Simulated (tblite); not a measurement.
## Geometry relaxation of C2H11NOSi4 (part 2 of 3)

The same run, continued: C2H11NOSi4; GFN2-xTB geometry optimisation, gas phase (tblite 0.8.0). It belongs to a series of runs on one base structure; here: H on Si replaced by NHCHO.

Geometry of the input (Å):
```
O  2.2540  0.4950  1.7123
C  2.8632  0.5379  0.6518
N  2.3729  0.3470  -0.5932
Si 0.6656  0.0398  -0.8756
C  0.1251  -1.5447  -0.0401
Si -1.7360  -1.5428  -0.0954
Si -2.4197  0.5151  0.7579
Si -0.7002  1.7910  -0.1368
H  3.9595  0.7231  0.6374
H  2.9564  0.3989  -1.4059
H  0.5173  -0.0974  -2.3390
H  0.4739  -1.5924  0.9899
H  0.5263  -2.4145  -0.5586
H  -2.2004  -1.6747  -1.4990
H  -2.2905  -2.6593  0.7038
H  -3.7667  0.9132  0.2680
H  -2.3813  0.5177  2.2536
H  -1.1716  2.5818  -1.3099
H  -0.0575  2.6745  0.8713
```

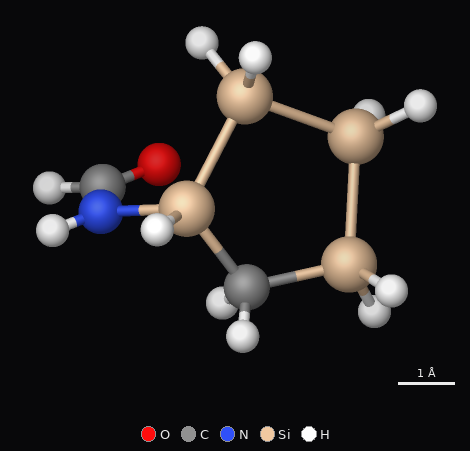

The geometry at step 73 of the log (ball-and-stick view, seen on its broad side).

## Trajectory as extended XYZ, continued
```
19
Properties=species:S:1:pos:R:3:forces:R:3 step=33 energy=-646.98806
O     1.9449    0.6280    1.4806    0.0080  -0.0200  -0.0530
C     2.7753    0.5431    0.6007   -0.0160   0.0550   0.0190
N     2.4391    0.3117   -0.6678    0.0070  -0.0050   0.0420
Si    0.6941    0.1180   -0.9664    0.0520  -0.0410   0.0470
C     0.0921   -1.4928   -0.1380   -0.0230  -0.0520   0.0150
Si   -1.8135   -1.5988   -0.0020   -0.0380  -0.0480  -0.0370
Si   -2.3892    0.5032    0.8011    0.0430   0.0650   0.0270
Si   -0.6323    1.7927   -0.0646   -0.0650   0.0230   0.0390
H     3.8572    0.6620    0.8036   -0.0530  -0.0220  -0.0370
H     3.1640    0.2846   -1.3672   -0.0600  -0.0200   0.0560
H     0.7530   -0.0874   -2.4247    0.0220   0.0110  -0.0140
H     0.4813   -1.5237    0.8800    0.0640   0.0360   0.0100
H     0.4955   -2.3748   -0.6308   -0.0060  -0.0260  -0.0830
H    -2.3405   -1.8206   -1.3630    0.0310  -0.0480   0.0540
H    -2.1503   -2.8084    0.7676    0.0140   0.0420  -0.0410
H    -3.7132    0.9460    0.3355   -0.0090  -0.0080  -0.0060
H    -2.5410    0.5358    2.2623    0.0120   0.0070   0.0070
H    -1.1352    2.6454   -1.1578   -0.0060   0.0550  -0.0370
H     0.0090    2.7452    0.8434    0.0240  -0.0020  -0.0090
19
Properties=species:S:1:pos:R:3:forces:R:3 step=40 energy=-646.99917
O     1.8595    0.6827    1.4658    0.0280   0.0030  -0.0140
C     2.7162    0.5559    0.6163   -0.0190  -0.0360   0.0220
N     2.4173    0.2874   -0.6527    0.0030   0.0300   0.0090
Si    0.6804    0.1188   -1.0017    0.0030   0.0400  -0.0110
C     0.1047   -1.5042   -0.1771    0.0030   0.0510  -0.0310
Si   -1.7970   -1.6003    0.0230    0.0080  -0.0900  -0.0270
Si   -2.3673    0.5110    0.8111    0.0350   0.0310   0.0120
Si   -0.6242    1.8035   -0.0687    0.0120   0.0200   0.0120
H     3.7932    0.6477    0.8482   -0.0200   0.0180   0.0030
H     3.1642    0.2111   -1.3224   -0.0160   0.0010   0.0100
H     0.7719   -0.0565   -2.4635    0.0130  -0.0060   0.0200
H     0.5500   -1.5192    0.8198   -0.0270  -0.0900  -0.0280
H     0.4935   -2.3756   -0.7042   -0.0510   0.0140   0.0300
H    -2.3515   -1.8755   -1.3155    0.0150  -0.0010   0.0130
H    -2.1179   -2.8000    0.8114    0.0210   0.0200   0.0150
H    -3.6861    0.9524    0.3291   -0.0200  -0.0150   0.0030
H    -2.5332    0.5395    2.2708    0.0150   0.0170   0.0040
H    -1.1329    2.6930   -1.1325   -0.0070   0.0030  -0.0380
H     0.0495    2.7376    0.8353    0.0060  -0.0100  -0.0040
19
Properties=species:S:1:pos:R:3:forces:R:3 step=47 energy=-647.00403
O     1.8172    0.7057    1.4614   -0.0280   0.0040   0.0630
C     2.6859    0.5602    0.6286    0.0240  -0.0110  -0.0160
N     2.4060    0.2889   -0.6424   -0.0160   0.0100  -0.0100
Si    0.6753    0.1343   -1.0167   -0.0340  -0.0580  -0.0020
C     0.1042   -1.5007   -0.2047    0.0050  -0.0120  -0.0120
Si   -1.7906   -1.6065    0.0331   -0.0080  -0.0320   0.0110
Si   -2.3481    0.5147    0.8157   -0.0030   0.0060   0.0060
Si   -0.6209    1.8220   -0.0743    0.0320  -0.0320   0.0000
H     3.7584    0.6444    0.8751    0.0340   0.0090   0.0350
H     3.1610    0.1767   -1.2956    0.0390   0.0200  -0.0230
H     0.7919   -0.0446   -2.4770   -0.0020   0.0020   0.0290
H     0.5696   -1.5542    0.7812   -0.0190   0.0050  -0.0100
H     0.4686   -2.3714   -0.7490   -0.0130   0.0290  -0.0480
H    -2.3551   -1.9102   -1.2947   -0.0120   0.0080   0.0200
H    -2.0876   -2.7965    0.8481    0.0180   0.0390  -0.0060
H    -3.6717    0.9421    0.3329   -0.0200  -0.0050   0.0010
H    -2.5184    0.5537    2.2756    0.0270   0.0110  -0.0100
H    -1.1325    2.7143   -1.1371    0.0040  -0.0070   0.0020
H     0.0768    2.7363    0.8323   -0.0280   0.0120  -0.0290
19
Properties=species:S:1:pos:R:3:forces:R:3 step=53 energy=-647.00861
O     1.7963    0.7126    1.4758    0.0140  -0.0240  -0.0340
C     2.6705    0.5650    0.6474    0.0000   0.0090   0.0160
N     2.4005    0.2999   -0.6286    0.0150  -0.0280   0.0270
Si    0.6733    0.1306   -1.0195    0.0410   0.0130  -0.0050
C     0.0949   -1.5091   -0.2311    0.0200   0.0040  -0.0240
Si   -1.7942   -1.6097    0.0425    0.0320   0.0710   0.0240
Si   -2.3352    0.5222    0.8147   -0.0470  -0.0310  -0.0110
Si   -0.6124    1.8221   -0.0857   -0.0270   0.0230  -0.0190
H     3.7416    0.6471    0.9082   -0.0060  -0.0030  -0.0140
H     3.1608    0.1736   -1.2756   -0.0030   0.0410   0.0390
H     0.8033   -0.0389   -2.4775    0.0040   0.0000  -0.0100
H     0.5734   -1.5964    0.7457    0.0220  -0.0140  -0.0360
H     0.4386   -2.3590   -0.8188    0.0020  -0.0320   0.0170
H    -2.3662   -1.9325   -1.2739   -0.0600  -0.0110  -0.0110
H    -2.0564   -2.7822    0.8859   -0.0250  -0.0290   0.0160
H    -3.6721    0.9240    0.3409    0.0130   0.0110   0.0180
H    -2.4812    0.5763    2.2754    0.0070   0.0030   0.0080
H    -1.1269    2.7182   -1.1446   -0.0010  -0.0250  -0.0100
H     0.0815    2.7454    0.8111    0.0000   0.0230   0.0080
19
Properties=species:S:1:pos:R:3:forces:R:3 step=60 energy=-647.01786
O     1.7131    0.7266    1.4917    0.0310  -0.0280   0.0130
C     2.6205    0.5729    0.7008   -0.0190  -0.0440   0.0150
N     2.4016    0.2908   -0.5807    0.0040   0.0230  -0.0120
Si    0.6884    0.1392   -1.0448   -0.0070   0.0190  -0.0040
C     0.0898   -1.5292   -0.3295   -0.0090  -0.0270   0.0310
Si   -1.7804   -1.6090    0.0723   -0.0160  -0.0130  -0.0040
Si   -2.3163    0.5294    0.8201    0.0560   0.0320  -0.0060
Si   -0.6059    1.8322   -0.1096   -0.0030  -0.0020  -0.0260
H     3.6826    0.6498    0.9995   -0.0380   0.0250   0.0150
H     3.1925    0.1912   -1.1938   -0.0140  -0.0010  -0.0170
H     0.8574   -0.0154   -2.4994    0.0440   0.0300  -0.0270
H     0.6256   -1.7007    0.6044    0.0230   0.0160   0.0200
H     0.3646   -2.3567   -0.9825   -0.0050   0.0160  -0.0250
H    -2.4610   -2.0007   -1.1764    0.0030   0.0280   0.0250
H    -1.9850   -2.7471    0.9809   -0.0060  -0.0070   0.0050
H    -3.6706    0.9060    0.3744    0.0340   0.0230   0.0320
H    -2.3960    0.6312    2.2832   -0.0400  -0.0220   0.0020
H    -1.1226    2.7155   -1.1788   -0.0120  -0.0360  -0.0240
H     0.0920    2.7832    0.7607   -0.0250  -0.0310  -0.0150
19
Properties=species:S:1:pos:R:3:forces:R:3 step=67 energy=-647.02731
O     1.6541    0.6922    1.5156   -0.0230  -0.0370   0.0010
C     2.5819    0.5628    0.7448   -0.0140   0.0220  -0.0060
N     2.4005    0.2989   -0.5466   -0.0010  -0.0070   0.0000
Si    0.7057    0.1388   -1.0694   -0.0270   0.0290  -0.0030
C     0.0842   -1.5422   -0.3929   -0.0260   0.0000  -0.0090
Si   -1.7706   -1.6092    0.1047    0.0060  -0.0300   0.0000
Si   -2.2767    0.5419    0.8305   -0.0030  -0.0030   0.0490
Si   -0.5985    1.8323   -0.1543   -0.0090  -0.0300   0.0260
H     3.6326    0.6641    1.0708    0.0060  -0.0110   0.0120
H     3.2063    0.2182   -1.1428    0.0060   0.0020   0.0040
H     0.9397    0.0265   -2.5205    0.0150  -0.0040  -0.0010
H     0.6696   -1.7729    0.4989   -0.0260   0.0110  -0.0100
H     0.3014   -2.3377   -1.1047   -0.0070  -0.0140  -0.0010
H    -2.5401   -2.0258   -1.0863    0.0770   0.0340   0.0370
H    -1.9378   -2.7255    1.0510    0.0240   0.0240  -0.0250
H    -3.6409    0.9171    0.4283   -0.0320   0.0320  -0.0520
H    -2.3637    0.6535    2.2907    0.0300  -0.0180   0.0470
H    -1.1360    2.6784   -1.2403   -0.0040   0.0020  -0.0200
H     0.0786    2.7977    0.7150    0.0070  -0.0020  -0.0480
19
Properties=species:S:1:pos:R:3:forces:R:3 step=73 energy=-647.03790
O     1.5184    0.6541    1.5278   -0.0690   0.0140   0.0160
C     2.4896    0.5556    0.8067   -0.0090  -0.0510   0.0200
N     2.3835    0.3063   -0.4945   -0.0340  -0.0260  -0.0030
Si    0.7179    0.1500   -1.1189    0.0100  -0.0390  -0.0080
C     0.0660   -1.5551   -0.5145    0.0440   0.0510   0.0100
Si   -1.7329   -1.6045    0.1653    0.0230   0.0550   0.0300
Si   -2.2324    0.5568    0.8804    0.0070  -0.0370  -0.0040
Si   -0.6043    1.8261   -0.2042    0.0310  -0.0160   0.0210
H     3.5172    0.6668    1.1972    0.0090  -0.0120  -0.0110
H     3.2231    0.2184   -1.0413    0.0050   0.0330   0.0010
H     1.0685    0.0858   -2.5512   -0.0320  -0.0370   0.0130
H     0.7144   -1.8717    0.3024    0.0360   0.0020   0.0260
H     0.1933   -2.3066   -1.2939   -0.0530   0.0300   0.0020
H    -2.5895   -2.0676   -0.9364   -0.0190  -0.0070  -0.0610
H    -1.8176   -2.6826    1.1635    0.0400   0.0000  -0.0160
H    -3.5929    0.9432    0.4564    0.0250  -0.0140   0.0530
H    -2.2815    0.6780    2.3460   -0.0080   0.0120  -0.0730
H    -1.1498    2.6414   -1.3114   -0.0330  -0.0030   0.0100
H     0.0992    2.8149    0.6132    0.0260   0.0440  -0.0250
19
Properties=species:S:1:pos:R:3:forces:R:3 step=80 energy=-647.06743
O     1.1930    0.5931    1.5443    0.1340  -0.0210  -0.1260
C     2.2460    0.5063    0.9391   -0.0120   0.0370   0.0100
N     2.3112    0.2808   -0.3682    0.0390   0.0220   0.0600
Si    0.7411    0.1621   -1.2133    0.0420  -0.0580  -0.0060
C     0.0443   -1.5578   -0.7236    0.0520  -0.2400  -0.0480
Si   -1.6107   -1.5864    0.2721    0.0410  -0.0830  -0.0640
Si   -2.1022    0.5765    0.9489   -0.0090   0.0520  -0.0620
Si   -0.5788    1.8211   -0.2818    0.0310   0.2300  -0.1360
H     3.2241    0.6267    1.4423   -0.0820  -0.0500   0.0730
H     3.2219    0.2424   -0.7987   -0.1040  -0.0020   0.0220
H     1.2696    0.1306   -2.5894   -0.0120  -0.0400   0.0040
H     0.8134   -2.0748   -0.1287   -0.2620   0.1110  -0.2420
H    -0.1148   -2.1607   -1.6289    0.1660   0.1380   0.2610
H    -2.6015   -2.1441   -0.6779    0.0480   0.0130   0.1270
H    -1.4810   -2.5786    1.3521   -0.0040  -0.0140  -0.0740
H    -3.4744    0.9595    0.5659   -0.0410  -0.0230   0.0320
H    -2.0999    0.7518    2.3998    0.0110   0.0260   0.0810
H    -1.2160    2.5636   -1.4018   -0.0210  -0.0560   0.0580
H     0.2051    2.8971    0.3404   -0.0160  -0.0430   0.0310
19
Properties=species:S:1:pos:R:3:forces:R:3 step=87 energy=-647.09553
O     1.0219    0.5392    1.5237    0.0440  -0.0040   0.0540
C     2.1226    0.4723    1.0067   -0.0430  -0.0080  -0.0420
N     2.2789    0.2811   -0.2958   -0.0460  -0.0090   0.0560
Si    0.7634    0.1580   -1.2474    0.0510   0.0930   0.0090
C     0.0149   -1.5568   -0.8365    0.0250  -0.0300  -0.0960
Si   -1.5328   -1.5677    0.3208    0.0760   0.0050  -0.0030
Si   -2.0190    0.6142    0.9814   -0.0240   0.0030  -0.0400
Si   -0.5529    1.8525   -0.3492   -0.0880  -0.0770  -0.0040
H     3.0468    0.5759    1.6048   -0.0300  -0.0340  -0.0410
H     3.2082    0.2772   -0.6764    0.0640  -0.0390  -0.0040
H     1.3881    0.1118   -2.5845   -0.0060  -0.0130   0.0240
H     0.7989   -2.1783   -0.4005   -0.0640   0.0380   0.0580
H    -0.2539   -2.0557   -1.7705   -0.0040   0.0850   0.0550
H    -2.5914   -2.1868   -0.5036    0.0030  -0.0060   0.0770
H    -1.2645   -2.5314    1.3994   -0.0150  -0.0070  -0.0280
H    -3.4256    0.9477    0.6481    0.0620  -0.0210   0.0260
H    -1.9941    0.8047    2.4384    0.0450   0.0160  -0.0730
H    -1.2869    2.5012   -1.4580    0.0190   0.0690  -0.0180
H     0.2676    2.9502    0.1919   -0.0690  -0.0610  -0.0110
19
Properties=species:S:1:pos:R:3:forces:R:3 step=94 energy=-647.11448
O     0.9274    0.4942    1.5507    0.0840   0.0150  -0.0460
C     2.0410    0.4470    1.0600    0.0050  -0.1030   0.0110
N     2.2484    0.2824   -0.2396   -0.0070   0.0040   0.0200
Si    0.7852    0.1733   -1.2665   -0.0160   0.0260  -0.0580
C     0.0054   -1.5398   -0.9189   -0.0330  -0.0770   0.0740
Si   -1.4535   -1.5546    0.3469   -0.0730  -0.0730   0.0320
Si   -1.9633    0.6216    0.9820   -0.0890   0.0080   0.0220
Si   -0.5828    1.8584   -0.4221    0.0270  -0.1250   0.0140
H     2.9461    0.5282    1.6891   -0.0040   0.0060  -0.0230
H     3.1940    0.2748   -0.5851   -0.0360  -0.0180   0.0660
H     1.4625    0.1029   -2.5755    0.0320   0.0270   0.0150
H     0.7653   -2.2342   -0.5525    0.0020   0.1080  -0.0580
H    -0.3417   -1.9596   -1.8651   -0.0120   0.0540   0.0790
H    -2.5733   -2.2162   -0.3482   -0.0160  -0.0100  -0.0420
H    -1.1388   -2.5062    1.4235    0.0840   0.0380  -0.0060
H    -3.3887    0.9281    0.7131    0.0270  -0.0280  -0.0150
H    -1.8822    0.8562    2.4263    0.0580   0.0230  -0.0220
H    -1.3181    2.5071   -1.5185   -0.0310   0.0670  -0.1150
H     0.2572    2.9457    0.0929   -0.0030   0.0590   0.0520
19
Properties=species:S:1:pos:R:3:forces:R:3 step=100 energy=-647.13317
O     0.8442    0.4497    1.5603    0.0400  -0.0210   0.0050
C     1.9704    0.4023    1.1011   -0.0010  -0.0040   0.0130
N     2.2207    0.2787   -0.1944   -0.0660  -0.0350   0.0540
Si    0.8015    0.1867   -1.2873   -0.0480  -0.0080   0.0090
C    -0.0274   -1.5107   -0.9690    0.0190  -0.0170  -0.0030
Si   -1.4120   -1.5576    0.3756   -0.0090   0.0470   0.0070
Si   -1.9239    0.6258    0.9878    0.0230  -0.0230  -0.0060
Si   -0.6100    1.8578   -0.4913    0.0170   0.0300  -0.0210
H     2.8555    0.4667    1.7595    0.0120  -0.0180  -0.0070
H     3.1814    0.2671   -0.4887    0.0270  -0.0230  -0.0380
H     1.5541    0.0889   -2.5505    0.0250   0.0330  -0.0320
H     0.7318   -2.2474   -0.6959   -0.0330   0.0650  -0.0620
H    -0.4452   -1.8499   -1.9183   -0.0040  -0.0120   0.0630
H    -2.5642   -2.2552   -0.2301    0.0430  -0.0250  -0.0170
H    -0.9585   -2.4676    1.4328    0.0270  -0.0080   0.0420
H    -3.3599    0.8921    0.7647   -0.0700   0.0190  -0.0020
H    -1.7580    0.9198    2.4132   -0.0060   0.0180  -0.0390
H    -1.3478    2.5129   -1.5951    0.0560  -0.0460   0.0120
H     0.2376    2.9491    0.0183   -0.0520   0.0270   0.0220
19
Properties=species:S:1:pos:R:3:forces:R:3 step=107 energy=-647.14465
O     0.8253    0.3921    1.6110    0.0530  -0.0040  -0.0450
C     1.9456    0.3640    1.1372    0.0070  -0.0160  -0.0150
N     2.1890    0.2545   -0.1626    0.0110   0.0120   0.0300
Si    0.8018    0.1965   -1.2961   -0.0020  -0.0320   0.0190
C    -0.0429   -1.4940   -0.9952   -0.0070   0.0290  -0.0220
Si   -1.3719   -1.5499    0.4029   -0.0220  -0.0490   0.0350
Si   -1.9193    0.6371    0.9738    0.0290  -0.0460  -0.0160
Si   -0.6254    1.8649   -0.5303   -0.0060   0.0180  -0.0180
H     2.8411    0.4338    1.7849   -0.0410  -0.0310  -0.0290
H     3.1494    0.2577   -0.4616    0.0050  -0.0190   0.0130
H     1.5971    0.1142   -2.5386   -0.0290   0.0210   0.0110
H     0.7192   -2.2446   -0.7907    0.0170  -0.0240   0.0270
H    -0.5197   -1.8102   -1.9226    0.0030   0.0370  -0.0280
H    -2.5128   -2.2859   -0.1851    0.0350  -0.0080   0.0340
H    -0.8767   -2.4451    1.4617    0.0000   0.0780  -0.0390
H    -3.3686    0.8858    0.8002   -0.0040   0.0100  -0.0170
H    -1.6908    0.9674    2.3786   -0.0460   0.0340   0.0280
H    -1.3339    2.4923   -1.6656    0.0110  -0.0310   0.0140
H     0.1837    2.9787   -0.0092   -0.0160   0.0210   0.0170
```

The GFN2-xTB geometry optimisation behind this (19 atoms in its input) needed 2 s of wall time on one thread of Arm Neoverse V1, with a peak memory of 0.18 GiB. The host was shared with other jobs.
